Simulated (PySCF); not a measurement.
# CH3BrGaN: NMR shifts at several levels of theory

How much do the NMR shifts of CH3BrGaN (`C#[N+][GaH2-][Br]`) depend on the level of theory, and what does each level cost?

The runs use PySCF 2.14.0, with density-fitted response routines of our own; the level of theory stands in each step. All values are computed, except where a source is named. Atoms are numbered from 0 throughout.

**1. The starting structure**

7 atoms, charge 0, multiplicity 1; geometry from: GFN2-xTB. The atoms were then displaced at random by about 0.01 Å, so the start is not that level's minimum.

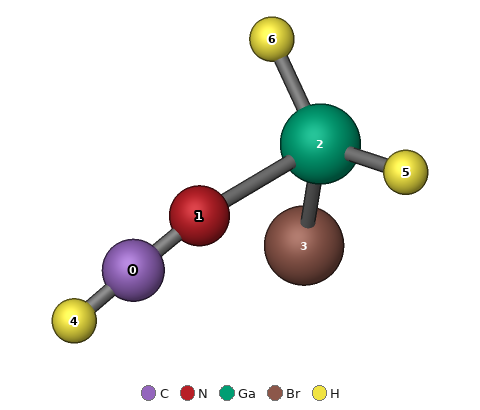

As it starts; carbon purple, nitrogen red, gallium teal, bromine brown, hydrogen yellow, atoms numbered.

**2. Geometry optimisation at PBE0-D3(BJ)/def2-SVP**

The job: settings as JSON, then the geometry in Å.

```
{"job": {"xc": "PBE0", "basis": "def2-SVP", "d3": "d3bj", "grid": 1, "shake": 0.01, "kind": "geom"}, "charge": 0, "multiplicity": 1}
C      1.950060    -0.149440    -0.084060
N      0.830810    -0.343580     0.151950
Ga    -1.316150    -0.094120     0.162000
Br    -1.283280     1.790530    -1.109490
H      2.946970     0.060760    -0.317130
H     -1.452810     0.119970     1.686750
H     -1.641660    -1.413230    -0.539950
```

Started as:

```sh
OMP_NUM_THREADS=1 python probes_run.py task.json out
```

One launch serves the whole session: the jobs run in the order shown.

The program printed:

```text
step   0  E = -4592.39654551  max force = 0.058420
step   1  E = -4592.39989439  max force = 0.007961
step   2  E = -4592.40039994  max force = 0.003548
step   3  E = -4592.40065504  max force = 0.003266
step   4  E = -4592.40066047  max force = 0.001067
step   5  E = -4592.40065973  max force = 0.001019
step   6  E = -4592.40065829  max force = 0.001114
step   7  E = -4592.40065786  max force = 0.001025
step   8  E = -4592.40065764  max force = 0.001028
step   9  E = -4592.40065749  max force = 0.001025
step  10  E = -4592.40065740  max force = 0.001029
step  11  E = -4592.40065736  max force = 0.001029
step  12  E = -4592.40065733  max force = 0.001029
step  13  E = -4592.40065729  max force = 0.001029
step  14  E = -4592.40065725  max force = 0.001030
step  15  E = -4592.40065722  max force = 0.001030
step  16  E = -4592.40065718  max force = 0.001029
step  17  E = -4592.40065714  max force = 0.001029
step  18  E = -4592.40065710  max force = 0.001030
step  19  E = -4592.40065707  max force = 0.001029
step  20  E = -4592.40065703  max force = 0.001029
step  21  E = -4592.40065699  max force = 0.001030
step  22  E = -4592.40065695  max force = 0.001030
step  23  E = -4592.40065691  max force = 0.001029
step  24  E = -4592.40065686  max force = 0.001030
step  25  E = -4592.40065682  max force = 0.001030
step  26  E = -4592.40065678  max force = 0.001029
step  27  E = -4592.40065673  max force = 0.001030
step  28  E = -4592.40065669  max force = 0.001030
step  29  E = -4592.40065665  max force = 0.001029
step  30  E = -4592.40065660  max force = 0.001030
step  31  E = -4592.40065656  max force = 0.001030
step  32  E = -4592.40065651  max force = 0.001029
step  33  E = -4592.40065647  max force = 0.001030
step  34  E = -4592.40065642  max force = 0.001030
step  35  E = -4592.40065637  max force = 0.001029
step  36  E = -4592.40065632  max force = 0.001030
step  37  E = -4592.40065628  max force = 0.001030
step  38  E = -4592.40065623  max force = 0.001029
step  39  E = -4592.40065618  max force = 0.001030
step  40  E = -4592.40065613  max force = 0.001030
step  41  E = -4592.40065608  max force = 0.001029
step  42  E = -4592.40065603  max force = 0.001030
step  43  E = -4592.40065598  max force = 0.001030
step  44  E = -4592.40065593  max force = 0.001029
step  45  E = -4592.40065588  max force = 0.001030
optimisation not converged
```

It took 3.7 min on 1 thread of Arm Neoverse V1, shared host; peak memory 0.44 GiB.

The steps of the relaxation: (not every step is listed)

```
step  energy from step 0 (eV)  largest force component (eV/Å)
   0                   0.0000                          3.0041
   1                  -0.0911                          0.4094
   2                  -0.1049                          0.1824
   3                  -0.1118                          0.1679
   4                  -0.1120                          0.0549
   5                  -0.1120                          0.0524
   6                  -0.1119                          0.0573
   7                  -0.1119                          0.0527
   8                  -0.1119                          0.0529
  11                  -0.1119                          0.0529
  14                  -0.1119                          0.0530
  17                  -0.1119                          0.0529
  20                  -0.1119                          0.0529
  23                  -0.1119                          0.0529
  26                  -0.1119                          0.0529
  29                  -0.1119                          0.0529
  32                  -0.1119                          0.0529
  35                  -0.1119                          0.0529
  38                  -0.1119                          0.0529
  40                  -0.1119                          0.0530
  41                  -0.1119                          0.0529
  42                  -0.1119                          0.0530
  43                  -0.1119                          0.0530
  44                  -0.1119                          0.0529
  45                  -0.1118                          0.0530
```

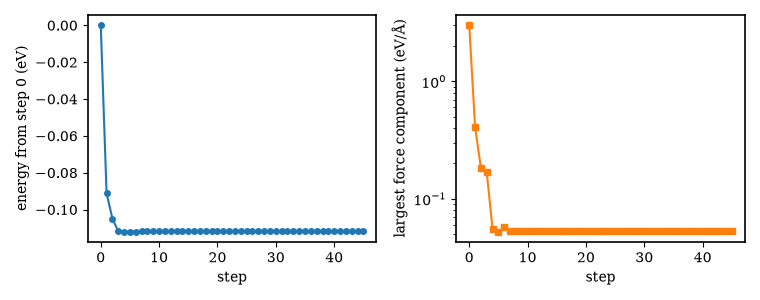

Energy and force, step by step.

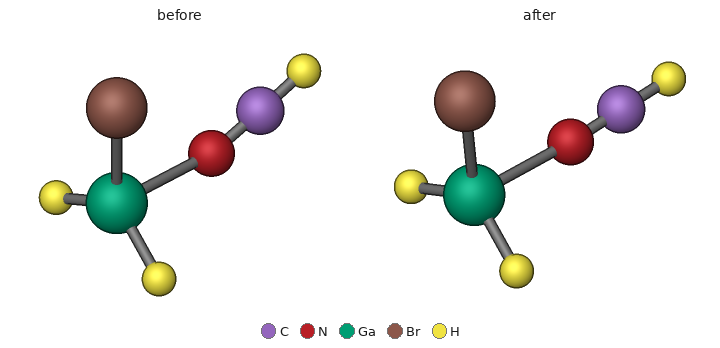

The geometry before (left) and after (right).

Close pairs (by a distance rule), those that changed most:

```
   bond  before (Å)  after (Å)  change (Å)
Ga2–Br3       2.274      2.343      +0.069
  C0–H4       1.045      1.082      +0.037
 Ga2–H6       1.529      1.564      +0.035
 N1–Ga2       2.161      2.184      +0.022
 Ga2–H5       1.546      1.564      +0.018
  C0–N1       1.160      1.148      -0.012
```

The final coordinates are the input of the step that follows.

The optimisation stopped before it met its thresholds, so this geometry is not quite a stationary point, and what follows inherits that.

| at the end point | value |
| --- | --- |
| point group (found at 0.08 Å tolerance) | Cs |
| rotational constants (GHz, main isotopes) | 4.020, 1.532, 1.129 |
| dipole moment (D) | 6.83 |

**3. Shielding tensors: HF/pcSseg-2**

The job: settings as JSON, then the geometry in Å.

```
{"job": {"kind": "nmr", "xc": "HF", "basis": "pcSseg-2", "pop": false}, "charge": 0, "multiplicity": 1}
C      2.004482    -0.236393    -0.003624
N      0.859834    -0.231018     0.084140
Ga    -1.315602    -0.045630     0.125485
Br    -1.469576     1.882666    -1.196604
H      3.083449    -0.249143    -0.080828
H     -1.476027     0.220783     1.658426
H     -1.652763    -1.368780    -0.637352
```

Method: GIAO HF/pcSseg-2 NMR shielding, non-relativistic, gas phase.

The program printed:

```text
final grid: 64680 points
cycle   1  E = -4589.7523346901  dE = -1.739e+00  |g| = 8.823e-01  |ddm| = 1.997e+00
cycle   2  E = -4589.8186855011  dE = -6.635e-02  |g| = 5.739e-01  |ddm| = 5.214e-01
cycle   3  E = -4589.8466528738  dE = -2.797e-02  |g| = 1.071e-01  |ddm| = 2.221e-01
cycle   4  E = -4589.8485663999  dE = -1.914e-03  |g| = 2.928e-02  |ddm| = 7.149e-02
cycle   5  E = -4589.8488102342  dE = -2.438e-04  |g| = 8.662e-03  |ddm| = 2.969e-02
cycle   6  E = -4589.8488307279  dE = -2.049e-05  |g| = 4.723e-03  |ddm| = 7.637e-03
cycle   7  E = -4589.8488356273  dE = -4.899e-06  |g| = 9.525e-04  |ddm| = 3.605e-03
cycle   8  E = -4589.8488359552  dE = -3.279e-07  |g| = 4.367e-04  |ddm| = 1.119e-03
cycle   9  E = -4589.8488359966  dE = -4.134e-08  |g| = 6.611e-05  |ddm| = 4.060e-04
cycle  10  E = -4589.8488359985  dE = -1.939e-09  |g| = 1.734e-05  |ddm| = 9.698e-05
cycle  11  E = -4589.8488359987  dE = -1.783e-10  |g| = 5.401e-06  |ddm| = 3.326e-05
converged SCF energy = -4589.8488359987

GIAO shielding tensors (ppm)
atom      isotropic    diamagn.    paramagn.     s11        s22        s33       span
  0 C       70.049     271.108    -201.059    -28.545    -26.702    265.393    293.937
  1 N        4.473     332.303    -327.830   -176.034   -168.096    357.550    533.584
  2 Ga    1667.177    2633.878    -966.701   1532.198   1661.696   1807.638    275.440
  3 Br    2899.330    3125.044    -225.714   2682.009   2960.057   3055.923    373.914
  4 H       27.603      27.657      -0.054     22.391     22.614     37.804     15.412
  5 H       27.358      27.483      -0.125     21.274     22.324     38.475     17.202
  6 H       27.359      27.476      -0.117     21.276     22.325     38.475     17.199
```

Wall time 21 s (1 thread of Arm Neoverse V1, shared host); peak memory 0.97 GiB.

Shifts follow as δ = σ(reference) − σ, with reference shieldings (ppm) from runs at the same level and on the same kind of geometry: 1H TMS 31.68, 13C TMS 191.5, 15N NH3 260.7, 71Ga GaH4- 1831, 79Br HBr 2623. The references are single molecules in the gas phase, so shifts against H2O, NH3, PH3, H3PO4 or CFCl3 are not on the usual liquid scales and can be off by tens of ppm. Shifts against hydride references such as AlH4− lie on their own scale. Atoms listed in one row are averaged.

```csv
atoms,environment,σ (ppm),δ (ppm)
C0,nitrilium-type carbon,70.0,121.4
"H5, H6","hydrogen on a Ga bonded to Br, N",27.36,4.32
H4,hydrogen on a nitrilium-type carbon,27.60,4.08
N1,donor nitrogen of a Lewis adduct,4.5,256.3
Ga2,"Ga bonded to Br, N, 2 H",1667,163
Br3,bromine bonded to Ga,2899,-276
```

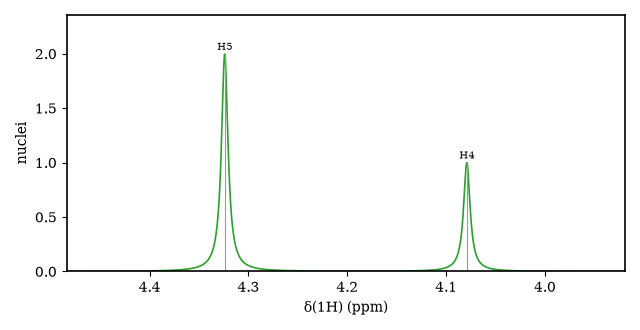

1H lines at the computed shifts, without couplings. Lines are broadened to a width of 0.01 ppm (Lorentzian).

**4. NMR shieldings: LDA/pcSseg-2**

The job, as its differences from that of step 3:

```diff
@@ -1,2 +1,2 @@
-{"job": {"kind": "nmr", "xc": "HF", "basis": "pcSseg-2", "pop": false}, "charge": 0, "multiplicity": 1}
+{"job": {"kind": "nmr", "xc": "LDA", "basis": "pcSseg-2", "pop": false}, "charge": 0, "multiplicity": 1}
 C      2.004482    -0.236393    -0.003624
```

Level: GIAO LDA/pcSseg-2 NMR shielding, non-relativistic, gas phase.

The program printed:

```text
coarse grid: 32464 points
cycle   1  E = -4586.2917781106  dE = -1.563e+00  |g| = 1.948e+00  |ddm| = 2.326e+00
cycle   2  E = -4585.9005050703  dE =  3.913e-01  |g| = 2.698e+00  |ddm| = 1.179e+00
cycle   3  E = -4586.3365065014  dE = -4.360e-01  |g| = 8.612e-01  |ddm| = 9.961e-01
cycle   4  E = -4586.4107743944  dE = -7.427e-02  |g| = 5.364e-01  |ddm| = 4.948e-01
cycle   5  E = -4586.4658651847  dE = -5.509e-02  |g| = 1.100e-01  |ddm| = 2.412e-01
cycle   6  E = -4586.4674271930  dE = -1.562e-03  |g| = 2.018e-02  |ddm| = 5.024e-02
cycle   7  E = -4586.4674872286  dE = -6.004e-05  |g| = 7.394e-03  |ddm| = 2.409e-02
cycle   8  E = -4586.4675043786  dE = -1.715e-05  |g| = 1.328e-03  |ddm| = 9.112e-03
cycle   9  E = -4586.4675048666  dE = -4.880e-07  |g| = 2.641e-04  |ddm| = 1.170e-03
final grid: 64680 points
cycle  10  E = -4586.4675223822  dE = -1.108e-07  |g| = 6.233e-04  |ddm| = 1.734e-03
cycle  11  E = -4586.4675216423  dE =  7.399e-07  |g| = 1.985e-03  |ddm| = 1.141e-03
cycle  12  E = -4586.4675224502  dE = -8.078e-07  |g| = 2.735e-04  |ddm| = 8.402e-04
cycle  13  E = -4586.4675224652  dE = -1.500e-08  |g| = 3.864e-05  |ddm| = 1.557e-04
cycle  14  E = -4586.4675224653  dE = -1.473e-10  |g| = 5.676e-06  |ddm| = 1.826e-05
converged SCF energy = -4586.4675224653

GIAO shielding tensors (ppm)
atom      isotropic    diamagn.    paramagn.     s11        s22        s33       span
  0 C       61.701     267.457    -205.756    -36.153    -31.400    252.655    288.808
  1 N      -15.386     327.532    -342.917   -202.504   -192.686    349.033    551.536
  2 Ga    1346.563    2636.522   -1289.960   1246.394   1360.536   1432.757    186.363
  3 Br    2601.983    3123.302    -521.319   2202.122   2777.267   2826.561    624.439
  4 H       27.162      28.022      -0.860     22.336     22.482     36.669     14.333
  5 H       25.106      26.233      -1.127     18.953     20.129     36.236     17.283
  6 H       25.107      26.225      -1.119     18.953     20.131     36.236     17.282
```

It took 32 s on 1 thread of Arm Neoverse V1, shared host; peak memory 0.89 GiB.

Key values: δ C0 118.6, N1 282.1, Ga2 314, Br3 -15, H5 5.66, H4 3.61 ppm (means over like atoms).

**5. Nuclear shieldings: PBE/pcSseg-2**

The job, as its differences from that of step 4:

```diff
@@ -1,2 +1,2 @@
-{"job": {"kind": "nmr", "xc": "LDA", "basis": "pcSseg-2", "pop": false}, "charge": 0, "multiplicity": 1}
+{"job": {"kind": "nmr", "xc": "PBE", "basis": "pcSseg-2", "pop": false}, "charge": 0, "multiplicity": 1}
 C      2.004482    -0.236393    -0.003624
```

With the program's defaults for keys left out, this is: GIAO PBE/pcSseg-2 NMR shielding, non-relativistic, gas phase.

The program printed:

```text
coarse grid: 32464 points
cycle   1  E = -4592.8724440435  dE = -1.548e+00  |g| = 1.811e+00  |ddm| = 2.153e+00
cycle   2  E = -4592.5092849655  dE =  3.632e-01  |g| = 2.522e+00  |ddm| = 1.152e+00
cycle   3  E = -4592.9108298296  dE = -4.015e-01  |g| = 8.146e-01  |ddm| = 9.631e-01
cycle   4  E = -4592.9830313571  dE = -7.220e-02  |g| = 5.031e-01  |ddm| = 4.793e-01
cycle   5  E = -4593.0315562986  dE = -4.852e-02  |g| = 9.469e-02  |ddm| = 2.253e-01
cycle   6  E = -4593.0326631487  dE = -1.107e-03  |g| = 1.705e-02  |ddm| = 4.163e-02
cycle   7  E = -4593.0327030741  dE = -3.993e-05  |g| = 6.211e-03  |ddm| = 2.028e-02
cycle   8  E = -4593.0327149871  dE = -1.191e-05  |g| = 1.093e-03  |ddm| = 7.696e-03
cycle   9  E = -4593.0327153384  dE = -3.514e-07  |g| = 1.865e-04  |ddm| = 1.042e-03
final grid: 64680 points
cycle  10  E = -4593.0327424892  dE = -1.555e-07  |g| = 3.858e-04  |ddm| = 1.710e-03
cycle  11  E = -4593.0327422481  dE =  2.411e-07  |g| = 1.138e-03  |ddm| = 7.205e-04
cycle  12  E = -4593.0327425133  dE = -2.652e-07  |g| = 1.936e-04  |ddm| = 5.084e-04
cycle  13  E = -4593.0327425216  dE = -8.364e-09  |g| = 2.111e-05  |ddm| = 1.245e-04
cycle  14  E = -4593.0327425217  dE = -4.184e-11  |g| = 5.693e-06  |ddm| = 1.312e-05
converged SCF energy = -4593.0327425217

GIAO shielding tensors (ppm)
atom      isotropic    diamagn.    paramagn.     s11        s22        s33       span
  0 C       67.025     266.532    -199.507    -29.332    -25.295    255.702    285.033
  1 N       -6.269     325.943    -332.212   -188.969   -179.215    349.379    538.348
  2 Ga    1407.728    2636.358   -1228.630   1296.921   1429.831   1496.432    199.511
  3 Br    2639.676    3124.313    -484.637   2273.826   2815.067   2830.134    556.308
  4 H       27.509      28.455      -0.946     22.594     22.757     37.176     14.582
  5 H       25.886      26.969      -1.083     19.749     20.921     36.988     17.240
  6 H       25.886      26.961      -1.075     19.749     20.923     36.987     17.239
```

It took 36 s on 1 thread of Arm Neoverse V1, shared host; peak memory 0.93 GiB.

Key values: δ C0 112.4, N1 267.3, Ga2 269, Br3 -73, H5 5.29, H4 3.67 ppm (means over like atoms).

**6. NMR shieldings: BLYP/pcSseg-2**

The job, as its differences from that of step 5:

```diff
@@ -1,2 +1,2 @@
-{"job": {"kind": "nmr", "xc": "PBE", "basis": "pcSseg-2", "pop": false}, "charge": 0, "multiplicity": 1}
+{"job": {"kind": "nmr", "xc": "BLYP", "basis": "pcSseg-2", "pop": false}, "charge": 0, "multiplicity": 1}
 C      2.004482    -0.236393    -0.003624
```

With the program's defaults for keys left out, this is: GIAO BLYP/pcSseg-2 NMR shielding, non-relativistic, gas phase.

The program printed:

```text
coarse grid: 32464 points
cycle   1  E = -4593.7372187307  dE = -1.527e+00  |g| = 1.845e+00  |ddm| = 2.150e+00
cycle   2  E = -4593.3158254550  dE =  4.214e-01  |g| = 2.633e+00  |ddm| = 1.221e+00
cycle   3  E = -4593.7667133000  dE = -4.509e-01  |g| = 8.704e-01  |ddm| = 1.037e+00
cycle   4  E = -4593.8601859030  dE = -9.347e-02  |g| = 5.044e-01  |ddm| = 5.061e-01
cycle   5  E = -4593.9076508814  dE = -4.746e-02  |g| = 1.003e-01  |ddm| = 2.297e-01
cycle   6  E = -4593.9089074570  dE = -1.257e-03  |g| = 1.887e-02  |ddm| = 4.551e-02
cycle   7  E = -4593.9089574391  dE = -4.998e-05  |g| = 6.824e-03  |ddm| = 2.277e-02
cycle   8  E = -4593.9089718134  dE = -1.437e-05  |g| = 1.113e-03  |ddm| = 8.457e-03
cycle   9  E = -4593.9089721797  dE = -3.662e-07  |g| = 2.065e-04  |ddm| = 1.116e-03
final grid: 64680 points
cycle  10  E = -4593.9089884562  dE = -1.527e-07  |g| = 3.775e-04  |ddm| = 1.709e-03
cycle  11  E = -4593.9089882479  dE =  2.083e-07  |g| = 1.066e-03  |ddm| = 7.308e-04
cycle  12  E = -4593.9089884773  dE = -2.294e-07  |g| = 2.201e-04  |ddm| = 5.005e-04
cycle  13  E = -4593.9089884882  dE = -1.091e-08  |g| = 2.397e-05  |ddm| = 1.381e-04
cycle  14  E = -4593.9089884883  dE = -7.276e-11  |g| = 5.409e-06  |ddm| = 1.469e-05
converged SCF energy = -4593.9089884883

GIAO shielding tensors (ppm)
atom      isotropic    diamagn.    paramagn.     s11        s22        s33       span
  0 C       65.068     265.534    -200.466    -31.952    -27.943    255.100    287.052
  1 N      -10.147     325.063    -335.210   -195.459   -184.681    349.698    545.157
  2 Ga    1395.668    2635.860   -1240.193   1282.138   1424.259   1480.606    198.469
  3 Br    2606.103    3124.808    -518.705   2225.808   2778.966   2813.536    587.728
  4 H       27.667      28.546      -0.879     22.812     22.986     37.203     14.392
  5 H       26.101      27.111      -1.010     19.973     21.145     37.186     17.213
  6 H       26.102      27.103      -1.002     19.973     21.147     37.185     17.212
```

Wall time 37 s (1 thread of Arm Neoverse V1, shared host); peak memory 0.93 GiB.

Key values: δ C0 109.9, N1 267.7, Ga2 265, Br3 -78, H5 5.27, H4 3.71 ppm (means over like atoms).

**7. Shielding tensors: BP86/pcSseg-2**

The job, as its differences from that of step 6:

```diff
@@ -1,2 +1,2 @@
-{"job": {"kind": "nmr", "xc": "BLYP", "basis": "pcSseg-2", "pop": false}, "charge": 0, "multiplicity": 1}
+{"job": {"kind": "nmr", "xc": "BP86", "basis": "pcSseg-2", "pop": false}, "charge": 0, "multiplicity": 1}
 C      2.004482    -0.236393    -0.003624
```

Method: GIAO BP86/pcSseg-2 NMR shielding, non-relativistic, gas phase.

The program printed:

```text
coarse grid: 32464 points
cycle   1  E = -4594.2114035850  dE = -1.541e+00  |g| = 1.803e+00  |ddm| = 2.140e+00
cycle   2  E = -4593.8369562500  dE =  3.744e-01  |g| = 2.532e+00  |ddm| = 1.156e+00
cycle   3  E = -4594.2476275708  dE = -4.107e-01  |g| = 8.189e-01  |ddm| = 9.759e-01
cycle   4  E = -4594.3234444818  dE = -7.582e-02  |g| = 4.977e-01  |ddm| = 4.830e-01
cycle   5  E = -4594.3707904413  dE = -4.735e-02  |g| = 9.490e-02  |ddm| = 2.242e-01
cycle   6  E = -4594.3719047169  dE = -1.114e-03  |g| = 1.741e-02  |ddm| = 4.237e-02
cycle   7  E = -4594.3719472911  dE = -4.257e-05  |g| = 6.168e-03  |ddm| = 2.017e-02
cycle   8  E = -4594.3719590082  dE = -1.172e-05  |g| = 1.115e-03  |ddm| = 7.518e-03
cycle   9  E = -4594.3719593700  dE = -3.618e-07  |g| = 1.948e-04  |ddm| = 1.055e-03
final grid: 64680 points
cycle  10  E = -4594.3719857366  dE = -1.575e-07  |g| = 3.627e-04  |ddm| = 1.699e-03
cycle  11  E = -4594.3719855351  dE =  2.015e-07  |g| = 1.039e-03  |ddm| = 6.966e-04
cycle  12  E = -4594.3719857579  dE = -2.228e-07  |g| = 1.951e-04  |ddm| = 4.785e-04
cycle  13  E = -4594.3719857667  dE = -8.775e-09  |g| = 2.167e-05  |ddm| = 1.277e-04
cycle  14  E = -4594.3719857668  dE = -4.911e-11  |g| = 5.054e-06  |ddm| = 1.367e-05
converged SCF energy = -4594.3719857668

GIAO shielding tensors (ppm)
atom      isotropic    diamagn.    paramagn.     s11        s22        s33       span
  0 C       67.276     267.312    -200.036    -29.039    -24.921    255.788    284.826
  1 N       -4.955     325.106    -330.061   -186.898   -177.420    349.454    536.352
  2 Ga    1397.673    2636.655   -1238.982   1287.881   1420.314   1484.826    196.945
  3 Br    2634.470    3124.477    -490.008   2269.268   2810.532   2823.608    554.340
  4 H       27.530      28.173      -0.642     22.623     22.786     37.181     14.558
  5 H       25.882      27.015      -1.133     19.748     20.920     36.978     17.231
  6 H       25.882      27.007      -1.125     19.748     20.922     36.978     17.230
```

Run time: 36 s. Hardware: 1 thread of Arm Neoverse V1, shared host; peak memory 0.93 GiB.

This run: δ C0 111.9, N1 264.2, Ga2 267, Br3 -78, H5 5.35, H4 3.70 ppm (means over like atoms).

**8. Nuclear shieldings: OPBE/pcSseg-2**

The job, as its differences from that of step 7:

```diff
@@ -1,2 +1,2 @@
-{"job": {"kind": "nmr", "xc": "BP86", "basis": "pcSseg-2", "pop": false}, "charge": 0, "multiplicity": 1}
+{"job": {"kind": "nmr", "xc": "OPBE", "basis": "pcSseg-2", "pop": false}, "charge": 0, "multiplicity": 1}
 C      2.004482    -0.236393    -0.003624
```

Level: GIAO OPBE/pcSseg-2 NMR shielding, non-relativistic, gas phase.

The program printed:

```text
coarse grid: 32464 points
cycle   1  E = -4594.9531976793  dE = -1.613e+00  |g| = 1.378e+00  |ddm| = 2.155e+00
cycle   2  E = -4594.7141669554  dE =  2.390e-01  |g| = 1.814e+00  |ddm| = 9.875e-01
cycle   3  E = -4594.9357907350  dE = -2.216e-01  |g| = 7.632e-01  |ddm| = 8.279e-01
cycle   4  E = -4595.0156060413  dE = -7.982e-02  |g| = 4.315e-01  |ddm| = 4.389e-01
cycle   5  E = -4595.0501190821  dE = -3.451e-02  |g| = 6.548e-02  |ddm| = 1.862e-01
cycle   6  E = -4595.0506400435  dE = -5.210e-04  |g| = 1.022e-02  |ddm| = 2.496e-02
cycle   7  E = -4595.0506474012  dE = -7.358e-06  |g| = 4.417e-03  |ddm| = 1.032e-02
cycle   8  E = -4595.0506523416  dE = -4.940e-06  |g| = 9.388e-04  |ddm| = 5.102e-03
final grid: 64680 points
cycle   9  E = -4595.0507008614  dE =  9.907e-07  |g| = 2.538e-03  |ddm| = 3.136e-03
cycle  10  E = -4595.0506882392  dE =  1.262e-05  |g| = 8.066e-03  |ddm| = 5.042e-03
cycle  11  E = -4595.0507021625  dE = -1.392e-05  |g| = 9.106e-04  |ddm| = 3.485e-03
cycle  12  E = -4595.0507023388  dE = -1.763e-07  |g| = 1.101e-04  |ddm| = 6.164e-04
cycle  13  E = -4595.0507023418  dE = -3.003e-09  |g| = 3.113e-05  |ddm| = 1.021e-04
cycle  14  E = -4595.0507023419  dE = -5.639e-11  |g| = 3.126e-06  |ddm| = 1.029e-05
converged SCF energy = -4595.0507023419

GIAO shielding tensors (ppm)
atom      isotropic    diamagn.    paramagn.     s11        s22        s33       span
  0 C       74.654     268.062    -193.408    -19.262    -16.071    259.296    278.558
  1 N        6.600     328.206    -321.606   -168.209   -160.828    348.837    517.046
  2 Ga    1460.689    2637.730   -1177.041   1338.897   1475.438   1567.733    228.836
  3 Br    2699.419    3125.990    -426.571   2372.483   2851.323   2874.451    501.968
  4 H       27.535      28.845      -1.310     22.489     22.650     37.466     14.977
  5 H       26.177      27.188      -1.011     20.076     21.219     37.236     17.160
  6 H       26.177      27.178      -1.001     20.076     21.220     37.235     17.159
```

It took 36 s on 1 thread of Arm Neoverse V1, shared host; peak memory 0.93 GiB.

This run: δ C0 109.8, N1 256.2, Ga2 234, Br3 -110, H5 5.02, H4 3.66 ppm (means over like atoms).

(Continued in part 2 of 2.)
